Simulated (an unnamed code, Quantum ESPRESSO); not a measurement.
# Band line-up of the BeTe/GaP(110) superlattice, 5 + 5 layers, a = 5.473 Å, part 3 of 7

How do the band edges meet in the BeTe/GaP(110) superlattice, 5 + 5 layers, a = 5.473 Å?

Quantum ESPRESSO 7.5; plane-wave DFT, LDA, GBRV ultrasoft pseudopotentials; cross-check by the unnamed code with PAW datasets.

So far. Step 3 (SCF with pw.x of bulk BeTe): The run needed 7 iterations to bring the estimated error under 1e-07 Ry.

### 7. Self-consistent run of bulk GaP

System of this step: GaP, zinc blende at a = 5.473 Å. Symmetry: F-43m, No. 216, cubic system. Conventional cell: a = 5.473 Å, b = 5.473 Å, c = 5.473 Å, α = 90.00°, β = 90.00°, γ = 90.00°. Ga has 4 P at 2.37 Å nearest. P has 4 Ga at 2.37 Å nearest. Farther neighbours are not listed.

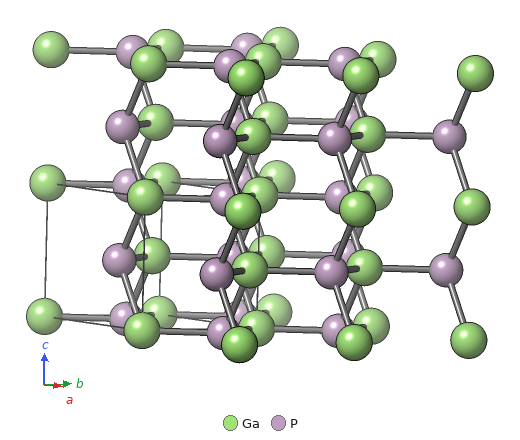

The cell of this step (gallium green, phosphorus pink). 2×2×2 cells are drawn. Some periodic images of atoms are drawn too.

Contents of b.in:

```
&control
  prefix = 'b'
  outdir = './out'
  pseudo_dir = './pseudo'
  calculation = 'scf'
  tprnfor = .true.
/
&system
  ibrav = 0
  nat = 4
  ntyp = 2
  ecutwfc = 40
  ecutrho = 200
  occupations = 'smearing'
  smearing = 'fd'
  degauss = 0.002
/
&electrons
  conv_thr = 1e-07
  mixing_beta = 0.5
  electron_maxstep = 120
/
ATOMIC_SPECIES
  Ga  69.7230  ga_lda_v1.4.uspp.F.UPF
  P   30.9738  p_lda_v1.5.uspp.F.UPF
CELL_PARAMETERS angstrom
  5.47300000000000 0.00000000000000 0.00000000000000
  0.00000000000000 3.86999541343397 0.00000000000000
  0.00000000000000 0.00000000000000 3.86999541343397
ATOMIC_POSITIONS crystal
  Ga  0.000000000000 0.000000000000 0.000000000000
  P   0.250000000000 0.500000000000 0.000000000000
  Ga  0.500000000000 0.500000000000 0.500000000000
  P   0.750000000000 0.000000000000 0.500000000000
K_POINTS automatic
  6 8 8 0 0 0
```

Started as:

```bash
OMP_NUM_THREADS=1 mpirun -n 4 pw.x -nk 4 -in b.in > b.out
```

The program printed:

```text
[banner, memory and clock lines left out]
Program PWSCF v.7.5 starts

          URL

     Found identity + ( -0.5000 -0.5000 -0.5000) symmetry
     This is a supercell, fractional translations are disabled
     Message from routine setup:
     using ibrav=0 with symmetry is DISCOURAGED, use correct ibrav instead

     G-vector sticks info

     bravais-lattice index     =            0
     lattice parameter (alat)  =      10.3425  a.u.
     unit-cell volume          =     553.1500 (a.u.)^3
     number of atoms/cell      =            4
     number of atomic types    =            2
     number of electrons       =        48.00
     number of Kohn-Sham states=           29
     kinetic-energy cutoff     =      40.0000  Ry
     charge density cutoff     =     200.0000  Ry
     scf convergence threshold =      1.0E-07
     mixing beta               =       0.5000
     number of iterations used =            8  plain     mixing
     Exchange-correlation=  SLA  PZ   NOGX NOGC
                           (   1   1   0   0   0   0   0)

     celldm(1)=  10.342471  celldm(2)=   0.000000  celldm(3)=   0.000000
     celldm(4)=   0.000000  celldm(5)=   0.000000  celldm(6)=   0.000000

     crystal axes: (cart. coord. in units of alat)
               a(1) = (   1.000000   0.000000   0.000000 )
               a(2) = (   0.000000   0.707107   0.000000 )
               a(3) = (   0.000000   0.000000   0.707107 )

     reciprocal axes: (cart. coord. in units 2 pi/alat)
               b(1) = (  1.000000  0.000000  0.000000 )
               b(2) = (  0.000000  1.414214  0.000000 )
               b(3) = (  0.000000  0.000000  1.414214 )

     PseudoPot. # 1 for Ga read from file:
     ./pseudo/ga_lda_v1.4.uspp.F.UPF
     Pseudo is Ultrasoft + core correction, Zval = 19.0
     Generated by new atomic code, or converted to UPF format
     Using radial grid of  871 points,  6 beta functions with:
                l(1) =   0
                l(2) =   0
                l(3) =   1
                l(4) =   1
                l(5) =   2
                l(6) =   2
     Q(r) pseudized with  8 coefficients,  rinner =    1.250   1.250   1.250
                                                       1.250   1.250

     PseudoPot. # 2 for P  read from file:
     ./pseudo/p_lda_v1.5.uspp.F.UPF
     Pseudo is Ultrasoft + core correction, Zval =  5.0
     Generated by new atomic code, or converted to UPF format
     Using radial grid of  903 points,  6 beta functions with:
                l(1) =   0
                l(2) =   0
                l(3) =   1
                l(4) =   1
                l(5) =   2
                l(6) =   2
     Q(r) pseudized with  8 coefficients,  rinner =    1.300   1.300   1.300
                                                       1.300   1.300

     atomic species   valence    mass     pseudopotential
     Ga               19.00    69.72300     Ga( 1.00)
     P                 5.00    30.97380     P ( 1.00)

      8 Sym. Ops. (no inversion) found

   Cartesian axes

     site n.     atom                  positions (alat units)
         1        Ga     tau(   1) = (   0.0000000   0.0000000   0.0000000  )
         2        P      tau(   2) = (   0.2500000   0.3535534   0.0000000  )
         3        Ga     tau(   3) = (   0.5000000   0.3535534   0.3535534  )
         4        P      tau(   4) = (   0.7500000   0.0000000   0.3535534  )

     number of k points=    60  Fermi-Dirac smearing, width (Ry)=  0.0020
                       cart. coord. in units 2pi/alat
        k(    1) = (   0.0000000   0.0000000   0.0000000), wk =   0.0052083
        k(    2) = (   0.0000000   0.0000000   0.1767767), wk =   0.0208333
        k(    3) = (   0.0000000   0.0000000   0.3535534), wk =   0.0208333
        k(    4) = (   0.0000000   0.0000000   0.5303301), wk =   0.0208333
        k(    5) = (   0.0000000   0.0000000  -0.7071068), wk =   0.0104167
        k(    6) = (   0.0000000   0.1767767   0.1767767), wk =   0.0208333
        k(    7) = (   0.0000000   0.1767767   0.3535534), wk =   0.0416667
        k(    8) = (   0.0000000   0.1767767   0.5303301), wk =   0.0416667
        k(    9) = (   0.0000000   0.1767767  -0.7071068), wk =   0.0208333
        k(   10) = (   0.0000000   0.3535534   0.3535534), wk =   0.0208333
        k(   11) = (   0.0000000   0.3535534   0.5303301), wk =   0.0416667
        k(   12) = (   0.0000000   0.3535534  -0.7071068), wk =   0.0208333
        k(   13) = (   0.0000000   0.5303301   0.5303301), wk =   0.0208333
        k(   14) = (   0.0000000   0.5303301  -0.7071068), wk =   0.0208333
        k(   15) = (   0.0000000  -0.7071068  -0.7071068), wk =   0.0052083
        k(   16) = (   0.1666667   0.0000000   0.0000000), wk =   0.0104167
        k(   17) = (   0.1666667   0.0000000   0.1767767), wk =   0.0416667
        k(   18) = (   0.1666667   0.0000000   0.3535534), wk =   0.0416667
        k(   19) = (   0.1666667   0.0000000   0.5303301), wk =   0.0416667
        k(   20) = (   0.1666667   0.0000000  -0.7071068), wk =   0.0208333
        k(   21) = (   0.1666667   0.1767767   0.1767767), wk =   0.0416667
        k(   22) = (   0.1666667   0.1767767   0.3535534), wk =   0.0833333
        k(   23) = (   0.1666667   0.1767767   0.5303301), wk =   0.0833333
        k(   24) = (   0.1666667   0.1767767  -0.7071068), wk =   0.0416667
        k(   25) = (   0.1666667   0.3535534   0.3535534), wk =   0.0416667
        k(   26) = (   0.1666667   0.3535534   0.5303301), wk =   0.0833333
        k(   27) = (   0.1666667   0.3535534  -0.7071068), wk =   0.0416667
        k(   28) = (   0.1666667   0.5303301   0.5303301), wk =   0.0416667
        k(   29) = (   0.1666667   0.5303301  -0.7071068), wk =   0.0416667
        k(   30) = (   0.1666667  -0.7071068  -0.7071068), wk =   0.0104167
        k(   31) = (   0.3333333   0.0000000   0.0000000), wk =   0.0104167
        k(   32) = (   0.3333333   0.0000000   0.1767767), wk =   0.0416667
        k(   33) = (   0.3333333   0.0000000   0.3535534), wk =   0.0416667
        k(   34) = (   0.3333333   0.0000000   0.5303301), wk =   0.0416667
        k(   35) = (   0.3333333   0.0000000  -0.7071068), wk =   0.0208333
        k(   36) = (   0.3333333   0.1767767   0.1767767), wk =   0.0416667
        k(   37) = (   0.3333333   0.1767767   0.3535534), wk =   0.0833333
        k(   38) = (   0.3333333   0.1767767   0.5303301), wk =   0.0833333
        k(   39) = (   0.3333333   0.1767767  -0.7071068), wk =   0.0416667
        k(   40) = (   0.3333333   0.3535534   0.3535534), wk =   0.0416667
        k(   41) = (   0.3333333   0.3535534   0.5303301), wk =   0.0833333
[...]
10.4820  10.7258  11.5361  12.5790  12.8032

          k = 0.3333 0.3536 0.5303 (  2359 PWs)   bands (ev):

   -86.3583 -86.3582 -86.3582 -86.3581 -86.3579 -86.3579  -7.3543  -7.3469
    -7.2400  -7.2363  -7.2315  -7.2261  -7.1836  -7.1809  -7.1669  -7.1634
    -3.1910  -2.5422   0.9347   1.7135   3.5875   4.4027   5.4930   5.5463
     9.8513  10.4391  11.7138  12.7019  12.8326

          k = 0.3333 0.3536-0.7071 (  2354 PWs)   bands (ev):

   -86.3582 -86.3582 -86.3581 -86.3580 -86.3579 -86.3579  -7.3546  -7.3545
    -7.2364  -7.2363  -7.2271  -7.2271  -7.1835  -7.1835  -7.1630  -7.1630
    -2.7036  -2.7036   1.0104   1.0104   4.0838   4.0838   5.3763   5.3763
     9.8765   9.8765  12.2891  12.2891  13.5351

          k = 0.3333 0.5303 0.5303 (  2358 PWs)   bands (ev):

   -86.3584 -86.3582 -86.3581 -86.3580 -86.3579 -86.3579  -7.3611  -7.3579
    -7.2332  -7.2305  -7.2199  -7.2182  -7.1898  -7.1878  -7.1641  -7.1617
    -2.7181  -2.2720   0.8131   1.3306   3.3073   3.9460   4.8517   5.1430
     9.6445  10.7289  11.2629  12.6327  12.8214

          k = 0.3333 0.5303-0.7071 (  2362 PWs)   bands (ev):

   -86.3583 -86.3583 -86.3581 -86.3581 -86.3579 -86.3579  -7.3634  -7.3634
    -7.2294  -7.2294  -7.2155  -7.2155  -7.1911  -7.1911  -7.1615  -7.1615
    -2.3081  -2.3081   0.8520   0.8521   3.6644   3.6644   4.7023   4.7023
    10.0775  10.0775  11.7304  11.7304  13.7655

          k = 0.3333-0.7071-0.7071 (  2364 PWs)   bands (ev):

   -86.3583 -86.3583 -86.3582 -86.3582 -86.3579 -86.3579  -7.3673  -7.3673
    -7.2264  -7.2264  -7.2118  -7.2118  -7.1933  -7.1933  -7.1606  -7.1606
    -2.0947  -2.0947   0.6632   0.6632   3.9543   3.9543   4.0625   4.0625
    10.6680  10.6680  10.8235  10.8235  14.7125

          k =-0.5000 0.0000 0.0000 (  2396 PWs)   bands (ev):

   -86.3584 -86.3584 -86.3584 -86.3584 -86.3584 -86.3584  -7.3330  -7.3329
    -7.2395  -7.2395  -7.2395  -7.2395  -7.1889  -7.1889  -7.1627  -7.1627
    -4.0893  -4.0893   3.5831   3.5831   5.6430   5.6430   5.6430   5.6430
     9.3676   9.3676  10.8586  10.8586  13.9262

          k =-0.5000 0.0000 0.1768 (  2378 PWs)   bands (ev):

   -86.3583 -86.3583 -86.3583 -86.3583 -86.3582 -86.3582  -7.3324  -7.3324
    -7.2427  -7.2427  -7.2404  -7.2404  -7.1860  -7.1860  -7.1633  -7.1632
    -3.9766  -3.9766   3.1479   3.1479   5.5161   5.5161   5.7145   5.7145
     9.8453   9.8453  11.1671  11.1671  13.1047

          k =-0.5000 0.0000 0.3536 (  2386 PWs)   bands (ev):

   -86.3584 -86.3584 -86.3584 -86.3584 -86.3581 -86.3581  -7.3350  -7.3350
    -7.2468  -7.2468  -7.2428  -7.2428  -7.1786  -7.1786  -7.1646  -7.1646
    -3.6667  -3.6667   2.1029   2.1029   5.6232   5.6232   5.9002   5.9003
     9.8721   9.8721  11.6111  11.6111  12.8873

          k =-0.5000 0.0000 0.5303 (  2364 PWs)   bands (ev):

   -86.3583 -86.3583 -86.3582 -86.3582 -86.3579 -86.3579  -7.3420  -7.3420
    -7.2469  -7.2469  -7.2452  -7.2452  -7.1701  -7.1701  -7.1657  -7.1657
    -3.2727  -3.2727   1.0983   1.0983   5.9774   5.9774   6.1094   6.1094
     9.1797   9.1797  11.7940  11.7940  12.2152

          k =-0.5000 0.0000-0.7071 (  2340 PWs)   bands (ev):

   -86.3581 -86.3581 -86.3580 -86.3580 -86.3578 -86.3578  -7.3459  -7.3459
    -7.2462  -7.2462  -7.2462  -7.2461  -7.1663  -7.1662  -7.1661  -7.1661
    -3.0664  -3.0664   0.6690   0.6690   6.2047   6.2047   6.2049   6.2049
     8.7751   8.7751  11.9453  11.9453  11.9453

          k =-0.5000 0.1768 0.1768 (  2376 PWs)   bands (ev):

   -86.3583 -86.3583 -86.3583 -86.3582 -86.3582 -86.3582  -7.3324  -7.3323
    -7.2445  -7.2445  -7.2407  -7.2406  -7.1837  -7.1837  -7.1645  -7.1644
    -3.8647  -3.8646   2.9222   2.9222   4.9203   4.9203   6.0485   6.0485
    10.4750  10.4750  11.2126  11.2126  12.6179

          k =-0.5000 0.1768 0.3536 (  2350 PWs)   bands (ev):

   -86.3581 -86.3581 -86.3581 -86.3581 -86.3579 -86.3579  -7.3358  -7.3358
    -7.2456  -7.2455  -7.2417  -7.2417  -7.1775  -7.1775  -7.1669  -7.1669
    -3.5565  -3.5565   2.1004   2.1004   4.7345   4.7345   6.2112   6.2112
    10.3443  10.3444  11.7319  11.7320  12.8086

          k =-0.5000 0.1768 0.5303 (  2358 PWs)   bands (ev):

   -86.3583 -86.3583 -86.3582 -86.3582 -86.3579 -86.3579  -7.3432  -7.3432
    -7.2444  -7.2444  -7.2422  -7.2422  -7.1702  -7.1702  -7.1688  -7.1687
    -3.1644  -3.1643   1.1555   1.1555   5.0412   5.0412   6.1617   6.1618
     9.7837   9.7837  11.8703  11.8704  12.3862

          k =-0.5000 0.1768-0.7071 (  2376 PWs)   bands (ev):

   -86.3583 -86.3583 -86.3583 -86.3583 -86.3579 -86.3579  -7.3471  -7.3471
    -7.2447  -7.2447  -7.2413  -7.2413  -7.1698  -7.1698  -7.1664  -7.1664
    -2.9589  -2.9589   0.7376   0.7376   5.3276   5.3277   5.9932   5.9932
     9.5994   9.5994  11.6611  11.6612  12.4247

          k =-0.5000 0.3536 0.3536 (  2342 PWs)   bands (ev):

   -86.3581 -86.3581 -86.3581 -86.3580 -86.3579 -86.3578  -7.3406  -7.3406
    -7.2424  -7.2424  -7.2376  -7.2376  -7.1746  -7.1746  -7.1716  -7.1715
    -3.2527  -3.2527   1.8712   1.8712   3.9234   3.9234   6.1205   6.1205
    10.3256  10.3256  12.8508  12.8509  13.0515

          k =-0.5000 0.3536 0.5303 (  2340 PWs)   bands (ev):

   -86.3581 -86.3581 -86.3580 -86.3580 -86.3578 -86.3578  -7.3483  -7.3483
    -7.2409  -7.2409  -7.2313  -7.2313  -7.1768  -7.1768  -7.1688  -7.1688
    -2.8647  -2.8647   1.2303   1.2303   3.9148   3.9148   5.7038   5.7038
    10.3522  10.3522  12.1045  12.1045  13.4055

          k =-0.5000 0.3536-0.7071 (  2352 PWs)   bands (ev):

   -86.3582 -86.3582 -86.3580 -86.3580 -86.3579 -86.3579  -7.3520  -7.3520
    -7.2406  -7.2406  -7.2286  -7.2286  -7.1783  -7.1782  -7.1663  -7.1663
    -2.6608  -2.6607   0.8708   0.8708   4.1159   4.1159   5.3900   5.3900
    10.6088  10.6088  11.4890  11.4890  13.6327

          k =-0.5000 0.5303 0.5303 (  2368 PWs)   bands (ev):

   -86.3582 -86.3582 -86.3582 -86.3581 -86.3581 -86.3580  -7.3554  -7.3554
    -7.2374  -7.2374  -7.2202  -7.2202  -7.1835  -7.1835  -7.1669  -7.1669
    -2.4799  -2.4799   1.0531   1.0532   3.4570   3.4570   5.0058   5.0058
    10.7957  10.7957  12.6496  12.6502  12.7605

          k =-0.5000 0.5303-0.7071 (  2364 PWs)   bands (ev):

   -86.3584 -86.3584 -86.3581 -86.3580 -86.3579 -86.3579  -7.3587  -7.3587
    -7.2359  -7.2359  -7.2162  -7.2162  -7.1858  -7.1858  -7.1656  -7.1656
    -2.2762  -2.2762   0.8436   0.8436   3.5421   3.5421   4.5729   4.5729
    11.2912  11.2912  11.9332  11.9332  13.2351

          k =-0.5000-0.7071-0.7071 (  2352 PWs)   bands (ev):

   -86.3582 -86.3582 -86.3580 -86.3580 -86.3579 -86.3579  -7.3618  -7.3618
    -7.2336  -7.2336  -7.2121  -7.2121  -7.1882  -7.1882  -7.1648  -7.1648
    -2.0714  -2.0714   0.7184   0.7184   3.7547   3.7547   3.9031   3.9031
    11.9012  11.9012  12.0196  12.0196  13.2391

     the Fermi energy is     8.1280 ev

!    total energy              =    -861.18388073 Ry
     estimated scf accuracy    <          4.5E-09 Ry
     smearing contrib. (-TS)   =      -0.00000000 Ry
     internal energy E=F+TS    =    -861.18388073 Ry

     The total energy is F=E-TS. E is the sum of the following terms:
     one-electron contribution =    -795.90382061 Ry
     hartree contribution      =     413.75990365 Ry
     xc contribution           =    -107.34453815 Ry
     ewald contribution        =    -371.69542561 Ry

     convergence has been achieved in  10 iterations

     Forces acting on atoms (cartesian axes, Ry/au):

     atom    1 type  1   force =     0.00000000    0.00000000    0.00000000
     atom    2 type  2   force =    -0.00000031    0.00000000    0.00000000
     atom    3 type  1   force =     0.00000000    0.00000000    0.00000000
     atom    4 type  2   force =     0.00000031    0.00000000    0.00000000

     Total force =     0.000000     Total SCF correction =     0.000015
     SCF correction compared to forces is large: reduce conv_thr to get better values

     XML data file, charge density, pseudopotentials, collected wavefunctions

```

This step gave:

* free energy: -11717.0036 eV
* Fermi energy: 8.128 eV

[end of part 3 of 7]

[Logs are printed without paths, hosts, clocks, repeated set-up lines and the standing remarks that a program may print on its own settings, such as how far it seeks lower states.]

[Hosts, paths, dates, database ids (printed as entryN), source tags and the programs' standing remarks are cut or masked in the printed files.]

[Maps of the electrostatic potential energy from the unnamed code leave out the sawtooth potential of an applied field or a dipole correction, so their vacuum need not be flat; planar profiles and work functions include it.]
